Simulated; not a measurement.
# Molecular dynamics of SiH2F2 (part 1 of 5)

The run: molecular dynamics of SiH2F2. Method and program: RKS CAM-B3LYP/def2-SVP.

It belongs to a series of runs on one base structure; here: dynamics from the highest image of the converged band. Figures and captions count atoms from 1; the log counts them from 0 in places.

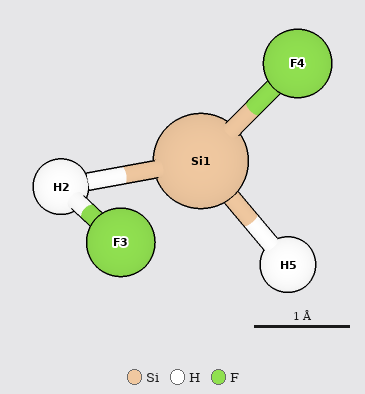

Figure 1. The structure as given in the input (ball-and-stick view, seen at a tilt; atoms are numbered from 1 in the order of the input). Bond lengths as drawn: F–H 1.15 Å, F–Si 1.62 Å and H–Si 1.50 to 1.67 Å.

Input file:
```yaml
crystal:
  periodic: [false, false, false]
  atoms:
    - { symbol: Si, position_ang: [-0.296623, -0.046526, 0.31879] }
    - { symbol: H, position_ang: [1.002623, 0.056689, 1.357961] }
    - { symbol: F, position_ang: [1.624751, 0.011381, 0.387277] }
    - { symbol: F, position_ang: [-0.635097, 1.259397, -0.581084] }
    - { symbol: H, position_ang: [-0.513754, -1.17494, -0.646544] }
basis:
  gaussian: { orbitals: def2-SVP }
hamiltonian:
  xc: cam_b3lyp
md:
  timestep: 0.5
  n_steps: 200
  ensemble: nve
  temperature: 300.0
  initial_velocities: maxwell_boltzmann
  seed: 10617
```

Run on 1 thread of Arm Neoverse V1, 24 GiB of memory available, shared host.

Command:
```bash
dft run input.yaml --threads 1 --pin off --max-ram 2048MiB --backend cpu --events-out ev --progress --plain --runs-dir out
```

Log:
```
Engine: dft, aarch64-unknown-linux-gnu
Functional definition: CAM-B3LYP
  parameter alpha = 0.19
  parameter beta = 0.46
  parameter omega = 0.33/bohr
  parameter ac = 0.81
  exchange = (1 - alpha - beta)*b88_x + beta*b88_x_sr(omega) + alpha*exact_x + beta*exact_x_lr(omega)
  correlation = (1 - ac)*vwn5_c + ac*lyp_c
560 factors; integrals over basis functions are off by at most 3.7e-4 eV
192 factors; integrals over basis functions are off by at most 1.0e-6 eV
mean field evaluation 1: about -13332.6855 eV, gradient 3.9e1 eV
mean field evaluation 2: about -13330.2487 eV, gradient 5.8e1 eV
mean field evaluation 4: about -13335.1654 eV, gradient 2.2e0 eV
mean field evaluation 8: about -13335.1779 eV, gradient 4.3e-2 eV
mean field evaluation 16: about -13335.1779 eV, gradient 3.7e-5 eV
mean field -13335.17791942 eV, -490.0587496304 hartree, gradient 3.7e-5 eV, S^2 0.000000; 0 other end points of the search recorded, 0 dependent functions left out
the calculation of the forces begins
reference -13335.17800849 eV, -490.0587529038 hartree; 17, 17 occupied and 39, 39 virtual orbitals, 560 factors
md step     0: t =     0.00 fs  T =   300.0 K  F+E_penalty+E_count = -13335.17791942 eV  E_kin = 0.116334 eV  conserved = -13335.06158542 eV  (25 SCF iters)
these checks for a lower state are left out or cut short: starts, cluster_reference, orbital_swaps, neighbouring_geometries, increment
560 factors; integrals over basis functions are off by at most 3.7e-4 eV
192 factors; integrals over basis functions are off by at most 1.0e-6 eV
mean field -13335.17699105 eV, -490.0587155135 hartree, gradient 4.8e-5 eV, S^2 0.000000; 0 other end points of the search recorded, 0 dependent functions left out
the calculation of the forces begins
reference -13335.17708017 eV, -490.0587187887 hartree; 17, 17 occupied and 39, 39 virtual orbitals, 560 factors
md step     1: t =     0.50 fs  T =   297.6 K  F+E_penalty+E_count = -13335.17699105 eV  E_kin = 0.115413 eV  conserved = -13335.06157821 eV  (26 SCF iters)
[... from here on the SCF iterations and repeated set-up lines of each step are left out, up to the last step ...]
md step     2: t =     1.00 fs  T =   290.6 K  F+E_penalty+E_count = -13335.17425715 eV  E_kin = 0.112695 eV  conserved = -13335.06156173 eV  (26 SCF iters)
md step     3: t =     1.50 fs  T =   279.6 K  F+E_penalty+E_count = -13335.16997749 eV  E_kin = 0.108440 eV  conserved = -13335.06153735 eV  (26 SCF iters)
md step     4: t =     2.00 fs  T =   265.7 K  F+E_penalty+E_count = -13335.16453349 eV  E_kin = 0.103025 eV  conserved = -13335.06150806 eV  (26 SCF iters)
md step     5: t =     2.50 fs  T =   249.9 K  F+E_penalty+E_count = -13335.15838563 eV  E_kin = 0.096909 eV  conserved = -13335.06147672 eV  (26 SCF iters)
md step     6: t =     3.00 fs  T =   233.6 K  F+E_penalty+E_count = -13335.15202987 eV  E_kin = 0.090584 eV  conserved = -13335.06144560 eV  (26 SCF iters)
md step     7: t =     3.50 fs  T =   218.0 K  F+E_penalty+E_count = -13335.14595970 eV  E_kin = 0.084543 eV  conserved = -13335.06141651 eV  (26 SCF iters)
md step     8: t =     4.00 fs  T =   204.4 K  F+E_penalty+E_count = -13335.14063847 eV  E_kin = 0.079248 eV  conserved = -13335.06139019 eV  (27 SCF iters)
md step     9: t =     4.50 fs  T =   193.7 K  F+E_penalty+E_count = -13335.13648741 eV  E_kin = 0.075121 eV  conserved = -13335.06136633 eV  (27 SCF iters)
md step    10: t =     5.00 fs  T =   187.1 K  F+E_penalty+E_count = -13335.13388997 eV  E_kin = 0.072546 eV  conserved = -13335.06134365 eV  (27 SCF iters)
md step    11: t =     5.50 fs  T =   185.4 K  F+E_penalty+E_count = -13335.13321190 eV  E_kin = 0.071892 eV  conserved = -13335.06132012 eV  (27 SCF iters)
md step    12: t =     6.00 fs  T =   189.6 K  F+E_penalty+E_count = -13335.13483441 eV  E_kin = 0.073541 eV  conserved = -13335.06129291 eV  (27 SCF iters)
md step    13: t =     6.50 fs  T =   201.0 K  F+E_penalty+E_count = -13335.13919781 eV  E_kin = 0.077939 eV  conserved = -13335.06125871 eV  (27 SCF iters)
md step    14: t =     7.00 fs  T =   220.8 K  F+E_penalty+E_count = -13335.14685336 eV  E_kin = 0.085639 eV  conserved = -13335.06121460 eV  (27 SCF iters)
md step    15: t =     7.50 fs  T =   251.1 K  F+E_penalty+E_count = -13335.15851792 eV  E_kin = 0.097361 eV  conserved = -13335.06115685 eV  (27 SCF iters)
md step    16: t =     8.00 fs  T =   294.1 K  F+E_penalty+E_count = -13335.17513338 eV  E_kin = 0.114051 eV  conserved = -13335.06108206 eV  (27 SCF iters)
md step    17: t =     8.50 fs  T =   353.1 K  F+E_penalty+E_count = -13335.19792511 eV  E_kin = 0.136937 eV  conserved = -13335.06098797 eV  (27 SCF iters)
md step    18: t =     9.00 fs  T =   432.2 K  F+E_penalty+E_count = -13335.22845175 eV  E_kin = 0.167580 eV  conserved = -13335.06087186 eV  (27 SCF iters)
md step    19: t =     9.50 fs  T =   536.2 K  F+E_penalty+E_count = -13335.26864545 eV  E_kin = 0.207911 eV  conserved = -13335.06073444 eV  (27 SCF iters)
md step    20: t =    10.00 fs  T =   671.1 K  F+E_penalty+E_count = -13335.32081935 eV  E_kin = 0.260240 eV  conserved = -13335.06057908 eV  (27 SCF iters)
md step    21: t =    10.50 fs  T =   843.8 K  F+E_penalty+E_count = -13335.38763261 eV  E_kin = 0.327219 eV  conserved = -13335.06041340 eV  (27 SCF iters)
md step    22: t =    11.00 fs  T =  1061.8 K  F+E_penalty+E_count = -13335.47199144 eV  E_kin = 0.411741 eV  conserved = -13335.06025041 eV  (27 SCF iters)
md step    23: t =    11.50 fs  T =  1332.6 K  F+E_penalty+E_count = -13335.57686930 eV  E_kin = 0.516762 eV  conserved = -13335.06010743 eV  (27 SCF iters)
md step    24: t =    12.00 fs  T =  1663.4 K  F+E_penalty+E_count = -13335.70504443 eV  E_kin = 0.645037 eV  conserved = -13335.06000769 eV  (26 SCF iters)
md step    25: t =    12.50 fs  T =  2059.9 K  F+E_penalty+E_count = -13335.85875341 eV  E_kin = 0.798773 eV  conserved = -13335.05998011 eV  (27 SCF iters)
md step    26: t =    13.00 fs  T =  2525.1 K  F+E_penalty+E_count = -13336.03925236 eV  E_kin = 0.979193 eV  conserved = -13335.06005982 eV  (27 SCF iters)
md step    27: t =    13.50 fs  T =  3058.4 K  F+E_penalty+E_count = -13336.24627879 eV  E_kin = 1.185990 eV  conserved = -13335.06028870 eV  (25 SCF iters)
md step    28: t =    14.00 fs  T =  3653.4 K  F+E_penalty+E_count = -13336.47743608 eV  E_kin = 1.416725 eV  conserved = -13335.06071138 eV  (25 SCF iters)
md step    29: t =    14.50 fs  T =  4296.9 K  F+E_penalty+E_count = -13336.72759390 eV  E_kin = 1.666237 eV  conserved = -13335.06135653 eV  (25 SCF iters)
md step    30: t =    15.00 fs  T =  4967.6 K  F+E_penalty+E_count = -13336.98855123 eV  E_kin = 1.926339 eV  conserved = -13335.06221174 eV  (25 SCF iters)
md step    31: t =    15.50 fs  T =  5637.5 K  F+E_penalty+E_count = -13337.24929876 eV  E_kin = 2.186094 eV  conserved = -13335.06320495 eV  (25 SCF iters)
md step    32: t =    16.00 fs  T =  6273.8 K  F+E_penalty+E_count = -13337.49707125 eV  E_kin = 2.432857 eV  conserved = -13335.06421418 eV  (24 SCF iters)
md step    33: t =    16.50 fs  T =  6844.1 K  F+E_penalty+E_count = -13337.71907912 eV  E_kin = 2.653993 eV  conserved = -13335.06508588 eV  (24 SCF iters)
md step    34: t =    17.00 fs  T =  7320.7 K  F+E_penalty+E_count = -13337.90452591 eV  E_kin = 2.838825 eV  conserved = -13335.06570137 eV  (24 SCF iters)
md step    35: t =    17.50 fs  T =  7685.2 K  F+E_penalty+E_count = -13338.04615658 eV  E_kin = 2.980153 eV  conserved = -13335.06600363 eV  (24 SCF iters)
md step    36: t =    18.00 fs  T =  7929.5 K  F+E_penalty+E_count = -13338.14092309 eV  E_kin = 3.074912 eV  conserved = -13335.06601125 eV  (24 SCF iters)
md step    37: t =    18.50 fs  T =  8055.8 K  F+E_penalty+E_count = -13338.18967602 eV  E_kin = 3.123885 eV  conserved = -13335.06579108 eV  (24 SCF iters)
md step    38: t =    19.00 fs  T =  8073.6 K  F+E_penalty+E_count = -13338.19621084 eV  E_kin = 3.130782 eV  conserved = -13335.06542868 eV  (24 SCF iters)
md step    39: t =    19.50 fs  T =  7997.0 K  F+E_penalty+E_count = -13338.16609662 eV  E_kin = 3.101096 eV  conserved = -13335.06500084 eV  (24 SCF iters)
md step    40: t =    20.00 fs  T =  7842.2 K  F+E_penalty+E_count = -13338.10562923 eV  E_kin = 3.041062 eV  conserved = -13335.06456742 eV  (23 SCF iters)
md step    41: t =    20.50 fs  T =  7625.2 K  F+E_penalty+E_count = -13338.02105652 eV  E_kin = 2.956892 eV  conserved = -13335.06416421 eV  (24 SCF iters)
md step    42: t =    21.00 fs  T =  7360.6 K  F+E_penalty+E_count = -13337.91811304 eV  E_kin = 2.854303 eV  conserved = -13335.06381026 eV  (24 SCF iters)
md step    43: t =    21.50 fs  T =  7061.4 K  F+E_penalty+E_count = -13337.80179224 eV  E_kin = 2.738281 eV  conserved = -13335.06351152 eV  (24 SCF iters)
md step    44: t =    22.00 fs  T =  6738.4 K  F+E_penalty+E_count = -13337.67629567 eV  E_kin = 2.613029 eV  conserved = -13335.06326630 eV  (24 SCF iters)
md step    45: t =    22.50 fs  T =  6400.6 K  F+E_penalty+E_count = -13337.54509038 eV  E_kin = 2.482023 eV  conserved = -13335.06306716 eV  (24 SCF iters)
md step    46: t =    23.00 fs  T =  6055.3 K  F+E_penalty+E_count = -13337.41103672 eV  E_kin = 2.348133 eV  conserved = -13335.06290340 eV  (24 SCF iters)
md step    47: t =    23.50 fs  T =  5708.9 K  F+E_penalty+E_count = -13337.27655303 eV  E_kin = 2.213791 eV  conserved = -13335.06276160 eV  (24 SCF iters)
md step    48: t =    24.00 fs  T =  5366.9 K  F+E_penalty+E_count = -13337.14379943 eV  E_kin = 2.081169 eV  conserved = -13335.06263035 eV  (24 SCF iters)
md step    49: t =    24.50 fs  T =  5034.7 K  F+E_penalty+E_count = -13337.01485748 eV  E_kin = 1.952359 eV  conserved = -13335.06249805 eV  (25 SCF iters)
md step    50: t =    25.00 fs  T =  4718.0 K  F+E_penalty+E_count = -13336.89189721 eV  E_kin = 1.829542 eV  conserved = -13335.06235556 eV  (25 SCF iters)
md step    51: t =    25.50 fs  T =  4422.9 K  F+E_penalty+E_count = -13336.77730685 eV  E_kin = 1.715111 eV  conserved = -13335.06219571 eV  (25 SCF iters)
md step    52: t =    26.00 fs  T =  4156.4 K  F+E_penalty+E_count = -13336.67377854 eV  E_kin = 1.611759 eV  conserved = -13335.06201916 eV  (25 SCF iters)
md step    53: t =    26.50 fs  T =  3926.1 K  F+E_penalty+E_count = -13336.58430416 eV  E_kin = 1.522473 eV  conserved = -13335.06183100 eV  (25 SCF iters)
md step    54: t =    27.00 fs  T =  3740.3 K  F+E_penalty+E_count = -13336.51207286 eV  E_kin = 1.450427 eV  conserved = -13335.06164634 eV  (25 SCF iters)
md step    55: t =    27.50 fs  T =  3607.1 K  F+E_penalty+E_count = -13336.46023435 eV  E_kin = 1.398743 eV  conserved = -13335.06149112 eV  (25 SCF iters)
md step    56: t =    28.00 fs  T =  3533.2 K  F+E_penalty+E_count = -13336.43150779 eV  E_kin = 1.370105 eV  conserved = -13335.06140304 eV  (25 SCF iters)
md step    57: t =    28.50 fs  T =  3523.1 K  F+E_penalty+E_count = -13336.42761935 eV  E_kin = 1.366186 eV  conserved = -13335.06143294 eV  (24 SCF iters)
md step    58: t =    29.00 fs  T =  3576.5 K  F+E_penalty+E_count = -13336.44855917 eV  E_kin = 1.386914 eV  conserved = -13335.06164481 eV  (24 SCF iters)
md step    59: t =    29.50 fs  T =  3686.5 K  F+E_penalty+E_count = -13336.49166459 eV  E_kin = 1.429550 eV  conserved = -13335.06211431 eV  (23 SCF iters)
md step    60: t =    30.00 fs  T =  3836.4 K  F+E_penalty+E_count = -13336.55058422 eV  E_kin = 1.487665 eV  conserved = -13335.06291933 eV  (24 SCF iters)
md step    61: t =    30.50 fs  T =  3997.6 K  F+E_penalty+E_count = -13336.61430750 eV  E_kin = 1.550198 eV  conserved = -13335.06410913 eV  (24 SCF iters)
md step    62: t =    31.00 fs  T =  4128.9 K  F+E_penalty+E_count = -13336.66673867 eV  E_kin = 1.601094 eV  conserved = -13335.06564485 eV  (24 SCF iters)
md step    63: t =    31.50 fs  T =  4178.9 K  F+E_penalty+E_count = -13336.68776354 eV  E_kin = 1.620475 eV  conserved = -13335.06728809 eV  (24 SCF iters)
md step    64: t =    32.00 fs  T =  4097.3 K  F+E_penalty+E_count = -13336.65734801 eV  E_kin = 1.588861 eV  conserved = -13335.06848736 eV  (24 SCF iters)
md step    65: t =    32.50 fs  T =  3857.2 K  F+E_penalty+E_count = -13336.56412979 eV  E_kin = 1.495745 eV  conserved = -13335.06838460 eV  (25 SCF iters)
md step    66: t =    33.00 fs  T =  3485.5 K  F+E_penalty+E_count = -13336.41781440 eV  E_kin = 1.351615 eV  conserved = -13335.06619988 eV  (24 SCF iters)
md step    67: t =    33.50 fs  T =  3086.9 K  F+E_penalty+E_count = -13336.25914985 eV  E_kin = 1.197055 eV  conserved = -13335.06209498 eV  (24 SCF iters)
md step    68: t =    34.00 fs  T =  2829.8 K  F+E_penalty+E_count = -13336.15520183 eV  E_kin = 1.097324 eV  conserved = -13335.05787820 eV  (25 SCF iters)
md step    69: t =    34.50 fs  T =  2874.9 K  F+E_penalty+E_count = -13336.17112325 eV  E_kin = 1.114813 eV  conserved = -13335.05631062 eV  (25 SCF iters)
md step    70: t =    35.00 fs  T =  3278.8 K  F+E_penalty+E_count = -13336.33021768 eV  E_kin = 1.271472 eV  conserved = -13335.05874600 eV  (25 SCF iters)
md step    71: t =    35.50 fs  T =  3949.4 K  F+E_penalty+E_count = -13336.59518575 eV  E_kin = 1.531510 eV  conserved = -13335.06367538 eV  (24 SCF iters)
md step    72: t =    36.00 fs  T =  4697.2 K  F+E_penalty+E_count = -13336.88971644 eV  E_kin = 1.821492 eV  conserved = -13335.06822421 eV  (24 SCF iters)
md step    73: t =    36.50 fs  T =  5337.0 K  F+E_penalty+E_count = -13337.14013519 eV  E_kin = 2.069569 eV  conserved = -13335.07056630 eV  (25 SCF iters)
md step    74: t =    37.00 fs  T =  5758.3 K  F+E_penalty+E_count = -13337.30356359 eV  E_kin = 2.232939 eV  conserved = -13335.07062487 eV  (24 SCF iters)
md step    75: t =    37.50 fs  T =  5935.9 K  F+E_penalty+E_count = -13337.37112345 eV  E_kin = 2.301833 eV  conserved = -13335.06929023 eV  (25 SCF iters)
md step    76: t =    38.00 fs  T =  5902.2 K  F+E_penalty+E_count = -13337.35624835 eV  E_kin = 2.288768 eV  conserved = -13335.06748076 eV  (24 SCF iters)
md step    77: t =    38.50 fs  T =  5713.5 K  F+E_penalty+E_count = -13337.28135946 eV  E_kin = 2.215595 eV  conserved = -13335.06576432 eV  (24 SCF iters)
md step    78: t =    39.00 fs  T =  5427.6 K  F+E_penalty+E_count = -13337.16908628 eV  E_kin = 2.104714 eV  conserved = -13335.06437226 eV  (23 SCF iters)
md step    79: t =    39.50 fs  T =  5093.0 K  F+E_penalty+E_count = -13337.03830603 eV  E_kin = 1.974962 eV  conserved = -13335.06334402 eV  (25 SCF iters)
md step    80: t =    40.00 fs  T =  4746.2 K  F+E_penalty+E_count = -13336.90313413 eV  E_kin = 1.840493 eV  conserved = -13335.06264120 eV  (25 SCF iters)
md step    81: t =    40.50 fs  T =  4412.4 K  F+E_penalty+E_count = -13336.77323708 eV  E_kin = 1.711034 eV  conserved = -13335.06220350 eV  (27 SCF iters)
md step    82: t =    41.00 fs  T =  4107.0 K  F+E_penalty+E_count = -13336.65458577 eV  E_kin = 1.592615 eV  conserved = -13335.06197066 eV  (28 SCF iters)
md step    83: t =    41.50 fs  T =  3838.3 K  F+E_penalty+E_count = -13336.55028947 eV  E_kin = 1.488404 eV  conserved = -13335.06188557 eV  (27 SCF iters)
md step    84: t =    42.00 fs  T =  3609.1 K  F+E_penalty+E_count = -13336.46142928 eV  E_kin = 1.399538 eV  conserved = -13335.06189154 eV  (28 SCF iters)
md step    85: t =    42.50 fs  T =  3419.4 K  F+E_penalty+E_count = -13336.38791901 eV  E_kin = 1.325994 eV  conserved = -13335.06192474 eV  (27 SCF iters)
md step    86: t =    43.00 fs  T =  3268.7 K  F+E_penalty+E_count = -13336.32946763 eV  E_kin = 1.267551 eV  conserved = -13335.06191627 eV  (25 SCF iters)
md step    87: t =    43.50 fs  T =  3158.6 K  F+E_penalty+E_count = -13336.28662619 eV  E_kin = 1.224830 eV  conserved = -13335.06179617 eV  (25 SCF iters)
md step    88: t =    44.00 fs  T =  3095.2 K  F+E_penalty+E_count = -13336.26177959 eV  E_kin = 1.200259 eV  conserved = -13335.06152056 eV  (25 SCF iters)
md step    89: t =    44.50 fs  T =  3090.9 K  F+E_penalty+E_count = -13336.25970968 eV  E_kin = 1.198606 eV  conserved = -13335.06110415 eV  (25 SCF iters)
md step    90: t =    45.00 fs  T =  3163.1 K  F+E_penalty+E_count = -13336.28724723 eV  E_kin = 1.226601 eV  conserved = -13335.06064636 eV  (25 SCF iters)
md step    91: t =    45.50 fs  T =  3330.1 K  F+E_penalty+E_count = -13336.35167515 eV  E_kin = 1.291355 eV  conserved = -13335.06032018 eV  (25 SCF iters)
md step    92: t =    46.00 fs  T =  3604.6 K  F+E_penalty+E_count = -13336.45809755 eV  E_kin = 1.397786 eV  conserved = -13335.06031129 eV  (26 SCF iters)
md step    93: t =    46.50 fs  T =  3986.7 K  F+E_penalty+E_count = -13336.60670668 eV  E_kin = 1.545975 eV  conserved = -13335.06073177 eV  (28 SCF iters)
md step    94: t =    47.00 fs  T =  4460.3 K  F+E_penalty+E_count = -13336.79119550 eV  E_kin = 1.729628 eV  conserved = -13335.06156739 eV  (28 SCF iters)
md step    95: t =    47.50 fs  T =  4993.4 K  F+E_penalty+E_count = -13336.99903067 eV  E_kin = 1.936324 eV  conserved = -13335.06270692 eV  (25 SCF iters)
md step    96: t =    48.00 fs  T =  5542.2 K  F+E_penalty+E_count = -13337.21317132 eV  E_kin = 2.149145 eV  conserved = -13335.06402664 eV  (24 SCF iters)
md step    97: t =    48.50 fs  T =  6056.4 K  F+E_penalty+E_count = -13337.41402887 eV  E_kin = 2.348559 eV  conserved = -13335.06546973 eV  (24 SCF iters)
md step    98: t =    49.00 fs  T =  6481.9 K  F+E_penalty+E_count = -13337.58058774 eV  E_kin = 2.513565 eV  conserved = -13335.06702283 eV  (24 SCF iters)
md step    99: t =    49.50 fs  T =  6762.0 K  F+E_penalty+E_count = -13337.69081803 eV  E_kin = 2.622171 eV  conserved = -13335.06864682 eV  (24 SCF iters)
md step   100: t =    50.00 fs  T =  6840.8 K  F+E_penalty+E_count = -13337.72278506 eV  E_kin = 2.652729 eV  conserved = -13335.07005614 eV  (24 SCF iters)
md step   101: t =    50.50 fs  T =  6675.6 K  F+E_penalty+E_count = -13337.65923137 eV  E_kin = 2.588668 eV  conserved = -13335.07056289 eV  (24 SCF iters)
md step   102: t =    51.00 fs  T =  6262.4 K  F+E_penalty+E_count = -13337.49763764 eV  E_kin = 2.428434 eV  conserved = -13335.06920389 eV  (24 SCF iters)
md step   103: t =    51.50 fs  T =  5667.9 K  F+E_penalty+E_count = -13337.26335516 eV  E_kin = 2.197886 eV  conserved = -13335.06546965 eV  (24 SCF iters)
md step   104: t =    52.00 fs  T =  5041.2 K  F+E_penalty+E_count = -13337.01525409 eV  E_kin = 1.954873 eV  conserved = -13335.06038152 eV  (24 SCF iters)
md step   105: t =    52.50 fs  T =  4572.2 K  F+E_penalty+E_count = -13336.82962124 eV  E_kin = 1.773017 eV  conserved = -13335.05660383 eV  (24 SCF iters)
md step   106: t =    53.00 fs  T =  4398.6 K  F+E_penalty+E_count = -13336.76219003 eV  E_kin = 1.705687 eV  conserved = -13335.05650318 eV  (24 SCF iters)
md step   107: t =    53.50 fs  T =  4527.0 K  F+E_penalty+E_count = -13336.81526739 eV  E_kin = 1.755462 eV  conserved = -13335.05980496 eV  (24 SCF iters)
md step   108: t =    54.00 fs  T =  4840.3 K  F+E_penalty+E_count = -13336.94092454 eV  E_kin = 1.876957 eV  conserved = -13335.06396746 eV  (25 SCF iters)
md step   109: t =    54.50 fs  T =  5181.2 K  F+E_penalty+E_count = -13337.07587237 eV  E_kin = 2.009176 eV  conserved = -13335.06669675 eV  (24 SCF iters)
md step   110: t =    55.00 fs  T =  5434.7 K  F+E_penalty+E_count = -13337.17486357 eV  E_kin = 2.107476 eV  conserved = -13335.06738741 eV  (24 SCF iters)
md step   111: t =    55.50 fs  T =  5556.9 K  F+E_penalty+E_count = -13337.22154222 eV  E_kin = 2.154874 eV  conserved = -13335.06666870 eV  (24 SCF iters)
md step   112: t =    56.00 fs  T =  5559.1 K  F+E_penalty+E_count = -13337.22112863 eV  E_kin = 2.155708 eV  conserved = -13335.06542101 eV  (24 SCF iters)
```

Run time: the CAM-B3LYP/def2-SVP dynamics run behind this (5 atoms in its input) needed 4.1 min (wall time) on one thread of Arm Neoverse V1. The machine was shared, so the time is rough. The program was a development build.
